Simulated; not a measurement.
# Simulated STM of ZrSi2N4, 3 layers, AA', part 4 of 4

What would an STM show on ZrSi2N4, 3 layers, AA' at several biases?

Plane-wave DFT, LDA, built-in PAW (the session's first sound run).

So far. Step 4 (Another functional: hamiltonian.xc = "r2scan"): The gap is 1.65 eV. Step 5 (Another functional: hamiltonian.xc = "pbe"): The gap is 1.30 eV.

### Step 7. A changed input

This step: plane-wave DFT, LDA, built-in PAW; Tersoff-Hamann images, but for the change named below.

Another changed input: it repeats the earlier run that gave the images with hamiltonian.hubbard to sites: [species: Zr, l: d, u_eff: 3.0], double_counting: fll, scf.mixing.algorithm to broyden and scf.mixing.beta to 0.9; its output block differs too.

Contents of input.yaml:

```yaml
crystal:
  lattice:
    - [3.0122095481, 0.0, 0.0]
    - [-1.506104774, 2.6086499901, 0.0]
    - [0.0, 0.0, 42.8325957776]
  atoms:
    - { symbol: "N", position: [0.0, 0.0, 0.1984469969] }
    - { symbol: Si, position: [0.3333333333, 0.6666666667, 0.2091916027] }
    - { symbol: "N", position: [0.3333333333, 0.6666666667, 0.249453597] }
    - { symbol: Zr, position: [0.0, 0.0, 0.2786135673] }
    - { symbol: "N", position: [0.3333333333, 0.6666666667, 0.3077851948] }
    - { symbol: Si, position: [0.3333333333, 0.6666666667, 0.3480239346] }
    - { symbol: "N", position: [0.0, 0.0, 0.3585754318] }
    - { symbol: "N", position: [0.3333333333, 0.6666666667, 0.4200366651] }
    - { symbol: Si, position: [0.0, 0.0, 0.430588143] }
    - { symbol: "N", position: [0.0, 0.0, 0.4708288597] }
    - { symbol: Zr, position: [0.3333333333, 0.6666666667, 0.5] }
    - { symbol: "N", position: [0.0, 0.0, 0.5291711403] }
    - { symbol: Si, position: [0.0, 0.0, 0.569411857] }
    - { symbol: "N", position: [0.3333333333, 0.6666666667, 0.5799633349] }
    - { symbol: "N", position: [0.0, 0.0, 0.6414245682] }
    - { symbol: Si, position: [0.3333333333, 0.6666666667, 0.6519760654] }
    - { symbol: "N", position: [0.3333333333, 0.6666666667, 0.6922148052] }
    - { symbol: Zr, position: [0.0, 0.0, 0.7213864327] }
    - { symbol: "N", position: [0.3333333333, 0.6666666667, 0.750546403] }
    - { symbol: Si, position: [0.3333333333, 0.6666666667, 0.7908083973] }
    - { symbol: "N", position: [0.0, 0.0, 0.8015530031] }
kpoints:
  mp_grid: { grid: [24, 24, 1] }
hamiltonian:
  xc: lda
  hubbard: { sites: [{ species: Zr, l: d, u_eff: 3.0 }], double_counting: fll }
scf:
  occupations: { method: fermi_dirac, width: 0.05 }
  convergence: { dr2_threshold: 1.0e-09 }
  n_extra_bands: 31
  mixing: { algorithm: broyden, beta: 0.9 }
efield:
  axis: 3
  dipole_correction: true
  ramp_position: 0.97
  ramp_width: 0.06
output:
  band_densities: [{ e_range: [-2.0, 0] }, { e_range: [0, 2.0] }]
  write_potential: true
  write_density: true
  volumetric_format: npy
```

The run is started by

```console
$ dft run input.yaml --threads 4 --pin off --max-ram 12288MiB --backend cpu --events-out ev --progress --plain --runs-dir out
```

Numbers of over 12 decimals in the logs are rounded to 6 here.

What it wrote:

```text
N: projections on atomic orbitals take those of the free atom [He] 2s2 2p3, of charge +0.00 (hamiltonian.pseudopotentials.projection_atoms); the dataset's partial waves leave at most 9.3e-9 of an orbital's norm unspanned inside its sphere
Si: projections on atomic orbitals take those of the free atom [Ne] 3s2 3p2, of charge +0.00 (hamiltonian.pseudopotentials.projection_atoms); the dataset's partial waves leave at most 6.1e-8 of an orbital's norm unspanned inside its sphere
Zr: projections on atomic orbitals take those of the free atom [Ar 3d10] 4s2 4p6 4d2 5s2, of charge +0.00 (hamiltonian.pseudopotentials.projection_atoms); the dataset's partial waves leave at most 4.4e-6 of an orbital's norm unspanned inside its sphere
[...]
Crystal: 21 atoms, lattice volume = 336.570 Å³
Basis set: ecut = 420 eV, 6347 PW (Γ)
Bands: 91, of which v1, the nominal top of the filled ones, is band 60 counted from 1 (59 counted from 0)
Symmetry: 6 space group operations
k-points: 61 of 576 (time reversal used)
[...]
SCF iter   1: F=—  HF=-20414.533523 eV  |F-HF|=—  |Δ(HF+E_count)|=         —  Δρ=1.56e-1  dr2=9.33e1  ethr=3.10e-3  p=-0.000 e·Å  D=-5.28e-14 V/Å  ΔV_dip=0.00 eV  dr2_dipole=3.28e-7  V_vac-E_F(+/−)=9.67/9.67 eV  ⟨swp⟩=7.5  Hψ=26275  notcnv=0  defer=917
[...]
SCF iter  20: F=-20386.501712 eV  HF=-20386.501712 eV  |F-HF|=1.89e-10  |Δ(HF+E_count)|=  2.55e-10  Δρ=1.91e-7  dr2=3.62e-10  ethr=1.00e-12  p=0.000 e·Å  D=4.22e-7 V/Å  ΔV_dip=-0.00 eV  dr2_dipole=6.42e-13  V_vac-E_F(+/−)=5.72/5.72 eV  ⟨swp⟩=18.4  Hψ=33205  notcnv=0
SCF 1 converged in 20 iterations: F = -20386.501712 eV  dr2 = 3.62e-10
[...]
SCF converged after 20 iterations
Stability not checked: this state was not tested for a lower state beside it, because the mixer in use, unlike msr1, does not test its closes by its own steps (another_mixer; see scf.mixing.algorithm and scf.lower_state_search)
Free energy (F): -20386.501712 eV
[...]
Internal energy: -20386.501712 eV  (E = F + TS)
E sigma→0 (E₀):  -20386.501712 eV
Entropy (-TS):   -0.000000 eV (-0.000 meV/atom)
Fermi energy:    5.662636 eV
Dipole field:    D = -0.000000 V/Å  (p = -0.000001 e·Å, saw-weighted, corrected)
Work function:   Φ+ = 5.7185 eV   Φ− = 5.7184 eV
[...]
--- Band table (eV; the first three rows and the last of 61) ---
  k-point 0: bands = [... 56 lower, 3.8161, 3.8161, 4.1570, 4.5201, 7.4482, 7.4866, 7.5399, 9.0645, ... 27 higher]
  k-point 1: bands = [... 56 lower, 3.8002, 3.8471, 4.1756, 4.5196, 7.4854, 7.5190, 7.5638, 9.1456, ... 27 higher]
  k-point 2: bands = [... 56 lower, 3.7655, 3.8965, 4.2020, 4.5065, 7.5282, 7.5472, 7.5673, 9.1238, ... 27 higher]
  k-point 60: bands = [... 56 lower, 4.1031, 4.8407, 4.8997, 4.9026, 6.9426, 6.9527, 6.9587, 10.1011, ... 27 higher]
Occupation matrices written to <dir>
--- Band densities, each state counted as filled ---
  window                                       electrons  max residual (eV)  cut levels
  e_range: [-2, 0]                             11.184028             3.3e-6           0
  e_range: [0, 2]                               6.000000             4.3e-4           0
```

Run time: 2 min. Hardware: 4 threads of Arm Neoverse V2, shared host; peak memory 2.9 GiB.

This step gave:

* dipole along the normal: -7.60e-7 e·Å
* decay constant at -2 V: 1.575 Å⁻¹
* decay constant at +2 V: 1.118 Å⁻¹

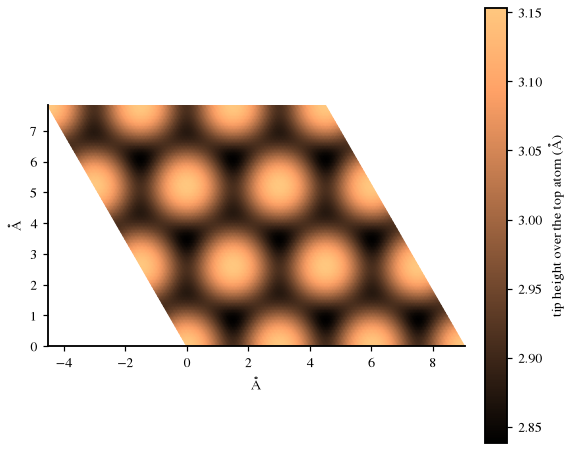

Tip height over the top atom over a1 and a2. Constant current at the density 5.078e-05 e/Å^3, sample bias -2 V. The cell is repeated, with its origin at the lower left corner.

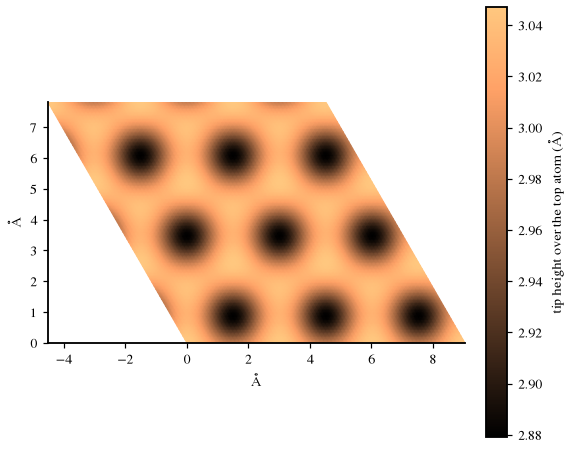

Tip height over the top atom over a1 and a2. Constant current at the density 1.656e-05 e/Å^3, sample bias +2 V. The cell is repeated, with its origin at the lower left corner.

| quantity | this run | earlier run | difference |
| --- | --- | --- | --- |
| decay constant at -2 V (Å⁻¹) | 1.575 | 1.570 | 0.0053 |
| corrugation at -2 V, setpoint from 3 Å (Å) | 0.3178 | 0.2980 | 0.020 |
| decay constant at +2 V (Å⁻¹) | 1.118 | 1.259 | -0.14 |
| corrugation at +2 V, setpoint from 3 Å (Å) | 0.1696 | 0.2092 | -0.040 |

What moves beyond 0.01 in its unit (for the dipole 0.5 % and 5e-5 e·Å, for corrugations under 0.1 Å a tenth of their size): decay constant at +2 V (-0.142 Å⁻¹), corrugation at +2 V, setpoint from 3 Å (-0.0396 Å) and corrugation at -2 V, setpoint from 3 Å (+0.0199 Å).

### Step 8. What came out

```
filled states, sample bias -0.8 V, setpoint the mean density at 3 Å : corrugation 0.83 Å, highest over N
filled states, sample bias -0.8 V, setpoint the mean density at 5 Å : corrugation 0.47 Å, highest over N
filled states, sample bias -2 V, setpoint the mean density at 3 Å   : corrugation 0.30 Å, highest over N
filled states, sample bias -2 V, setpoint the mean density at 5 Å   : corrugation 0.082 Å, highest over N
filled states, sample bias -3 V, setpoint the mean density at 3 Å   : corrugation 0.22 Å, highest over N
filled states, sample bias -3 V, setpoint the mean density at 5 Å   : corrugation 0.051 Å, highest over N
empty states, sample bias +0.8 V, setpoint the mean density at 3 Å  : corrugation 0.23 Å, highest over N
empty states, sample bias +0.8 V, setpoint the mean density at 5 Å  : corrugation 0.058 Å, highest over N
empty states, sample bias +2 V, setpoint the mean density at 3 Å    : corrugation 0.21 Å, highest over N
empty states, sample bias +2 V, setpoint the mean density at 5 Å    : corrugation 0.035 Å, highest over N
empty states, sample bias +3 V, setpoint the mean density at 3 Å    : corrugation 0.41 Å, highest over Si
empty states, sample bias +3 V, setpoint the mean density at 5 Å    : corrugation 0.12 Å, highest over Si
```

The bright spots lie over N in the filled states and over N or, by bias and height, over Si in the empty states, with corrugations from 0.035 to 0.83 Å. Atoms moved by up to 1.5 Å in the relaxation, so the end structure is to be read from its coordinates and not from the name. Between 3 and 5 Å the density falls as exp(−2κz) with κ from 1.26 to 1.79 Å⁻¹, so the current drops by a factor of 12 to 36 per ångström. Biases count from the Fermi level of the run, which lies in the gap, so windows that don't reach a band edge give no image. The Tersoff-Hamann model takes an s-wave tip and leaves out forces between tip and sample. Spin-orbit coupling is left out. The outer anions sit over the metal atoms, one of several polytypes of such layers and not the lowest for every compound.

[Logs are printed without paths, hosts, clocks, repeated set-up lines and the standing remarks that a program may print on its own settings, such as how far it seeks lower states.]

[Hosts, paths, dates, database ids (printed as entryN), source tags and the programs' standing remarks are cut or masked in the printed files.]
